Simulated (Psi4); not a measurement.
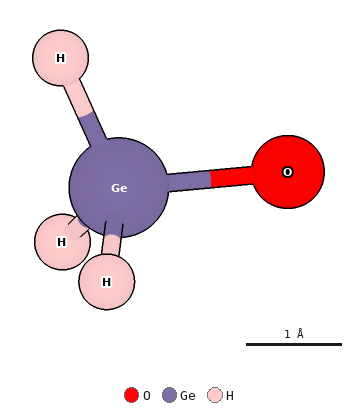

Fig. 1: The structure (ball-and-stick view, seen at a tilt). Sticks mark near contacts. Bond lengths as drawn: Ge–H 1.54 Å and Ge–O 1.79 Å.

**Energy and gradient calculation, with input and output: GeH3O (charge +1)**

The run: energy and gradient calculation of GeH3O, charge +1. Method and program: B3LYP/6-31G*, RKS (Psi4 1.11).

The geometry is that of the parent species in another charge or spin state. The geometry comes from this level: PBE0-D4/def2-TZVP.

The program's output:
```
[ 0.01722388  0.03231102  0.0150064 ]
 [ 0.00267271 -0.011764    0.00727178]
 [-0.00445947  0.0015632  -0.01328178]
 [-0.00808972 -0.01761365 -0.00862299]]

    h
    h
    h

    -----------------------------------------------------------------------

    Memory:     2.0 GiB
    Threads:    1
                ecpint, einsums, f̶o̶r̶t̶e̶, gauxc, gcp, g̶d̶m̶a̶, geometric, g̶p̶u̶_̶d̶f̶c̶c̶,
                i̶n̶t̶e̶g̶r̶a̶t̶o̶r̶x̶x̶, i̶p̶i̶, libefp, m̶d̶i̶, m̶p̶2̶d̶, m̶r̶c̶c̶, ooo,
                o̶p̶e̶n̶f̶e̶r̶m̶i̶o̶n̶p̶s̶i̶4̶, pcmsolver, p̶s̶i̶4̶f̶o̶c̶k̶c̶i̶, p̶s̶i̶x̶a̶s̶,
                p̶y̶e̶i̶n̶s̶u̶m̶s̶, r̶e̶s̶p̶, s̶i̶m̶i̶n̶t̶, s̶n̶s̶m̶p̶2̶,
                v̶2̶r̶d̶m̶_̶c̶a̶s̶s̶c̶f̶

gradient() will perform analytic gradient computation.

   => Loading Basis Set <=

    Name: 6-31G*
    Role: ORBITAL
    Keyword: BASIS

         ---------------------------------------------------------
                                   SCF
                              RKS Reference
                        1 Threads,   2098 MiB Core
         ---------------------------------------------------------

  ==> Geometry <==

    Molecular point group: c1
    Full point group: C1

    Geometry (in Angstrom), charge = 1, multiplicity = 1:

       Center              X                  Y                   Z               Mass
    ------------   -----------------  -----------------  -----------------  -----------------
         O           -1.443900000000     0.418600000000     0.777300000000    15.994914619570
         GE           0.072300000000    -0.056300000000    -0.056900000000    73.921177761000
         H           -0.162200000000    -0.091200000000    -1.574700000000     1.007825032230
         H            0.548000000000    -1.418100000000     0.471500000000     1.007825032230
         H            1.035700000000     1.073400000000     0.341400000000     1.007825032230

  Running in c1 symmetry.

  Rotational constants: A =      2.55987  B =      0.33193  C =      0.33139 [cm^-1]
  Rotational constants: A =  76742.93290  B =   9951.01844  C =   9934.74164 [MHz]
  Nuclear repulsion =  113.909881399441815

  Charge       = 1
  Multiplicity = 1
  Electrons    = 42
  Nalpha       = 21
  Nbeta        = 21

  ==> Algorithm <==

  SCF Algorithm Type is PK.
  DIIS enabled.
  MOM disabled.
  Fractional occupation disabled.
  Guess Type is SAD.
  Energy threshold   = 1.00e-09
  Density threshold  = 1.00e-08
  Integral threshold = 1.00e-12

  ==> Primary Basis <==

  Basis Set: 6-31G*
    Blend: 6-31G*
    Number of shells: 24
    Number of basis functions: 56
    Number of Cartesian functions: 56
    Spherical Harmonics?: false
    Max angular momentum: 2

  ==> DFT Potential <==

   => LibXC <=

    Version 7.1.2

   => Composite Functional: B3LYP <=

    B3LYP Hyb-GGA Exchange-Correlation Functional

    Deriv               =              1
    GGA                 =           TRUE
    Meta                =          FALSE

    Exchange Hybrid     =           TRUE
    MP2 Hybrid          =          FALSE

   => Exchange Functionals <=

    0.0800   Slater exchange
    0.7200         Becke 88

   => Exact (HF) Exchange <=

    0.2000               HF

   => Correlation Functionals <=

    0.1900   Vosko, Wilk & Nusair (VWN5_RPA)
    0.8100   Lee, Yang & Parr

   => LibXC Density Thresholds  <==

    XC_HYB_GGA_XC_B3LYP:  1.00E-15

   => Molecular Quadrature <=

    Radial Scheme          =       TREUTLER
    Pruning Scheme         =           NONE
    Nuclear Scheme         =       TREUTLER

    Blocking Scheme        =         OCTREE
    BS radius alpha        =              1
    Pruning alpha          =              1
    Radial Points          =             99
    Spherical Points       =            590
    Total Points           =         280076
    Total Blocks           =           2086
    Max Points             =            256
    Max Functions          =             55
    Weights Tolerance      =       1.00E-15

  ==> Integral Setup <==

  Using in-core PK algorithm.
   Calculation information:
      Number of atoms:                   5
      Number of AO shells:              24
      Number of primitives:             70
      Number of atomic orbitals:        56
      Number of basis functions:        56

      Integral cutoff                 1.00e-12
      Number of threads:                 1

  Performing in-core PK
  Using 2548812 doubles for integral storage.
  We computed 44082 shell quartets total.
  Whereas there are 45150 unique shell quartets.

  ==> DiskJK: Disk-Based J/K Matrices <==

    J tasked:                  Yes
    K tasked:                  Yes
    wK tasked:                  No
    Memory [MiB]:             1196
    Schwarz Cutoff:          1E-12

  Cached 100.0% of DFT collocation blocks in 0.368 [GiB].

  Minimum eigenvalue in the overlap matrix is 6.0987982926E-04.
  Reciprocal condition number of the overlap matrix is 1.0227925806E-04.
    Using symmetric orthogonalization.

  ==> Pre-Iterations <==

  SCF Guess: Superposition of Atomic Densities via on-the-fly atomic UHF (no occupation information).

   -------------------------
    Irrep   Nso     Nmo
   -------------------------
     A         56      56
   -------------------------
    Total      56      56
   -------------------------

  ==> Iterations <==

                        Total Energy        Delta E     RMS |[F,P]|

   @RKS iter SAD: -2150.18125580286051   -2.15018e+03   0.00000e+00
   @RKS iter   1: -2151.72622248230846   -1.54497e+00   5.20700e-02 ADIIS/DIIS
   @RKS iter   2: -2144.51028889619874    7.21593e+00   1.20376e-01 ADIIS
   @RKS iter   3: -2152.89209873473828   -8.38181e+00   2.68250e-02 ADIIS/DIIS
   @RKS iter   4: -2153.15134536083451   -2.59247e-01   7.38482e-03 ADIIS/DIIS
   @RKS iter   5: -2153.02619584526519    1.25150e-01   1.15949e-02 ADIIS/DIIS
   @RKS iter   6: -2153.24605942182598   -2.19864e-01   1.63440e-03 ADIIS/DIIS
   @RKS iter   7: -2153.25124932962126   -5.18991e-03   2.60691e-04 ADIIS/DIIS
   @RKS iter   8: -2153.25143107139002   -1.81742e-04   6.55778e-05 DIIS
   @RKS iter   9: -2153.25143956332340   -8.49193e-06   1.20912e-05 DIIS
   @RKS iter  10: -2153.25143987982392   -3.16501e-07   7.21113e-06 DIIS
   @RKS iter  11: -2153.25143999700322   -1.17179e-07   1.27369e-06 DIIS
   @RKS iter  12: -2153.25144000626733   -9.26411e-09   5.31829e-07 DIIS
   @RKS iter  13: -2153.25144000658975   -3.22416e-10   3.99155e-07 DIIS
   @RKS iter  14: -2153.25144000681667   -2.26919e-10   2.19186e-07 DIIS
   @RKS iter  15: -2153.25144000691125   -9.45874e-11   2.19766e-08 DIIS
   @RKS iter  16: -2153.25144000692035   -9.09495e-12   1.95747e-08 DIIS
   @RKS iter  17: -2153.25144000692626   -5.91172e-12   1.70861e-08 DIIS
   @RKS iter  18: -2153.25144000695491   -2.86491e-11   4.39616e-09 DIIS
  Energy and wave function converged.

  ==> Post-Iterations <==

   Electrons on quadrature grid:
      Ntotal   =   41.9999999550 ; deviation = -4.500e-08

    Orbital Energies [Eh]
    ---------------------

    Doubly Occupied:

       1A   -399.067565     2A    -50.124948     3A    -44.650367
       4A    -44.649323     5A    -44.648213     6A    -19.556014
       7A     -6.549958     8A     -4.723278     9A     -4.721140
      10A     -4.716643    11A     -1.531486    12A     -1.525731
      13A     -1.521889    14A     -1.520716    15A     -1.520413
      16A     -1.251402    17A     -0.841683    18A     -0.673470
      19A     -0.662454    20A     -0.658152    21A     -0.590060

    Virtual:

      22A     -0.547612    23A     -0.246470    24A     -0.198443
      25A     -0.161155    26A     -0.154946    27A     -0.078839
      28A     -0.058067    29A     -0.048948    30A      0.009480
      31A      0.177876    32A      0.179010    33A      0.325536
      34A      0.333698    35A      0.429044    36A      0.609094
      37A      0.696964    38A      0.709427    39A      0.756468
      40A      0.790123    41A      0.832398    42A      0.887413
      43A      1.014460    44A      1.484619    45A      1.489502
      46A      1.573784    47A      1.605792    48A      1.998625
      49A      3.002839    50A      3.008305    51A      3.107376
      52A      3.119891    53A      3.128602    54A      3.319966
      55A      3.610773    56A     86.365530

    Final Occupation by Irrep:
              A
    DOCC [    21 ]
    NA   [    21 ]
    NB   [    21 ]

  @RKS Final Energy: -2153.25144000695491

   => Energetics <=

    Nuclear Repulsion Energy =            113.9098813994418151
    One-Electron Energy =               -3212.8833513720060182
    Two-Electron Energy =                1016.7649450894034544
    DFT Exchange-Correlation Energy =     -71.0429151237944438
    Empirical Dispersion Energy =           0.0000000000000000
    VV10 Nonlocal Energy =                  0.0000000000000000
    Total Energy =                      -2153.2514400069553631

Computation Completed

Properties will be evaluated at   0.000000,   0.000000,   0.000000 [a0]

Properties computed using the SCF density matrix

 Multipole Moments:

 ------------------------------------------------------------------------------------
     Multipole            Electronic (a.u.)      Nuclear  (a.u.)        Total (a.u.)
 ------------------------------------------------------------------------------------

 L = 1.  Multiply by 2.5417464519 to convert [e a0] to [Debye]
 Dipole X            :         15.2066646          -14.7702884            0.4363762
 Dipole Y            :         -1.9915351            2.1000526            0.1085176
 Dipole Z            :         -6.9425865            6.8706662           -0.0719202
 Magnitude           :                                                    0.4553820

 ------------------------------------------------------------------------------------

	total time  =          8 seconds =       0.13 minutes

         ------------------------------------------------------------
                                   SCF GRAD
         ------------------------------------------------------------

  ==> Geometry <==

    Molecular point group: c1
    Full point group: C1

    Geometry (in Angstrom), charge = 1, multiplicity = 1:

       Center              X                  Y                   Z               Mass
    ------------   -----------------  -----------------  -----------------  -----------------
         O           -1.443900000000     0.418600000000     0.777300000000    15.994914619570
         GE           0.072300000000    -0.056300000000    -0.056900000000    73.921177761000
         H           -0.162200000000    -0.091200000000    -1.574700000000     1.007825032230
         H            0.548000000000    -1.418100000000     0.471500000000     1.007825032230
         H            1.035700000000     1.073400000000     0.341400000000     1.007825032230

  Nuclear repulsion =  113.909881399441815

  ==> Basis Set <==

  Basis Set: 6-31G*
    Blend: 6-31G*
    Number of shells: 24
    Number of basis functions: 56
    Number of Cartesian functions: 56
    Spherical Harmonics?: false
    Max angular momentum: 2

  ==> DirectJKGrad: Integral-Direct SCF Gradients <==

    Gradient:                    1
    J tasked:                  Yes
    K tasked:                  Yes
    wK tasked:                  No
    Integrals threads:           1
    Schwarz Cutoff:          1E-12

  ==> DFT Potential <==

   => LibXC <=

    Version 7.1.2

   => Composite Functional: B3LYP <=

    B3LYP Hyb-GGA Exchange-Correlation Functional

    Deriv               =              1
    GGA                 =           TRUE
    Meta                =          FALSE

    Exchange Hybrid     =           TRUE
    MP2 Hybrid          =          FALSE

   => Exchange Functionals <=

    0.0800   Slater exchange
    0.7200         Becke 88

   => Exact (HF) Exchange <=

    0.2000               HF

   => Correlation Functionals <=

    0.1900   Vosko, Wilk & Nusair (VWN5_RPA)
    0.8100   Lee, Yang & Parr

   => LibXC Density Thresholds  <==

    XC_HYB_GGA_XC_B3LYP:  1.00E-15

   => Molecular Quadrature <=

    Radial Scheme          =       TREUTLER
    Pruning Scheme         =           NONE
    Nuclear Scheme         =       TREUTLER

    Blocking Scheme        =         OCTREE
    BS radius alpha        =              1
    Pruning alpha          =              1
    Radial Points          =             99
    Spherical Points       =            590
    Total Points           =         280076
    Total Blocks           =           2086
    Max Points             =            256
    Max Functions          =             55
    Weights Tolerance      =       1.00E-15

  -Total Gradient:
     Atom            X                  Y                   Z
    ------   -----------------  -----------------  -----------------
       1       -0.007344892716    -0.004496672700    -0.000374339430
       2        0.017223876747     0.032311016884     0.015006400554
       3        0.002672712365    -0.011763996845     0.007271780293
       4       -0.004459467817     0.001563195965    -0.013281778387
       5       -0.008089719611    -0.017613648368    -0.008622989413

	total time  =          2 seconds =       0.03 minutes
```

Standard output:
```
gradient / Eh bohr^-1
[[-0.007345 -0.004497 -0.000374]
 [ 0.017224  0.032311  0.015006]
 [ 0.002673 -0.011764  0.007272]
 [-0.004459  0.001563 -0.013282]
 [-0.00809  -0.017614 -0.008623]]
energy = -2153.2514400070 Eh
CURRENT ENERGY                                  -2153.2514400070
CURRENT REFERENCE ENERGY                        -2153.2514400070
DD SOLVATION ENERGY                                 0.0000000000
DFT FUNCTIONAL TOTAL ENERGY                     -2153.2514400070
DFT TOTAL ENERGY                                -2153.2514400070
DFT VV10 ENERGY                                     0.0000000000
DFT XC ENERGY                                     -71.0429151238
GRID ELECTRONS ALPHA                               20.9999999775
GRID ELECTRONS BETA                                20.9999999775
GRID ELECTRONS TOTAL                               41.9999999550
NUCLEAR REPULSION ENERGY                          113.9098813994
ONE-ELECTRON ENERGY                             -3212.8833513720
PCM POLARIZATION ENERGY                             0.0000000000
PE ENERGY                                           0.0000000000
SCF ITERATION ENERGY                            -2153.2514400070
SCF ITERATIONS                                     18.0000000000
SCF TOTAL ENERGY                                -2153.2514400070
TWO-ELECTRON ENERGY                              1016.7649450894
XC GRID RADIAL POINTS                              99.0000000000
XC GRID SPHERICAL POINTS                          590.0000000000
XC GRID TOTAL POINTS                           280076.0000000000
```

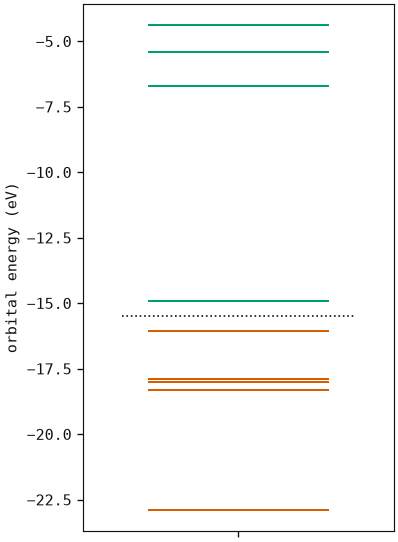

Fig. 2: Orbital energies near the frontier; the dotted line parts filled from empty levels, and levels within 0.02 eV of each other stand side by side. Highest filled −16.06 eV, lowest empty −14.90 eV, 1.16 eV apart.

This output came from the following input.

Input file (job.py):
```python
import psi4

psi4.set_memory('2200 MB')
psi4.set_num_threads(1)
psi4.set_output_file('run.log', False)

with open('geh3o.xyz') as f:
    atoms = ''.join(f.readlines()[2:])
m = psi4.geometry('1 1\n' + atoms + 'symmetry c1\nno_reorient\nno_com')

psi4.set_options({
    'reference': 'rks',
    'puream': False,
    'e_convergence': 1e-09,
    'd_convergence': 1e-08,
    'scf_type': 'pk',
    'dft_radial_points': 99,
    'dft_spherical_points': 590,
})

e, wfn = psi4.gradient("b3lyp/6-31G*", return_wfn=True)
print('gradient / Eh bohr^-1')
print(e.np.round(6))
print(f'energy = {wfn.energy():.10f} Eh')
for k, v in sorted(psi4.core.scalar_variables().items()):
    print(f'{k:45s} {v:18.10f}')
```

File geh3o.xyz:
```
5
GeH3O
O     -1.443900     0.418600     0.777300
Ge     0.072300    -0.056300    -0.056900
H     -0.162200    -0.091200    -1.574700
H      0.548000    -1.418100     0.471500
H      1.035700     1.073400     0.341400
```

Launch command:
```bash
python job.py
```

Key numbers:

- outcome: converged
- total energy: −2153.251440 hartree
- basis functions: 56
- largest force: 2.035 eV/Å
- HOMO: −16.06 eV
- LUMO: −14.90 eV
- hardware: 1 thread of Intel Xeon (Granite Rapids), 64 GiB of memory available, shared host
- wall time: 11 s
- peak memory: 0.63 GiB
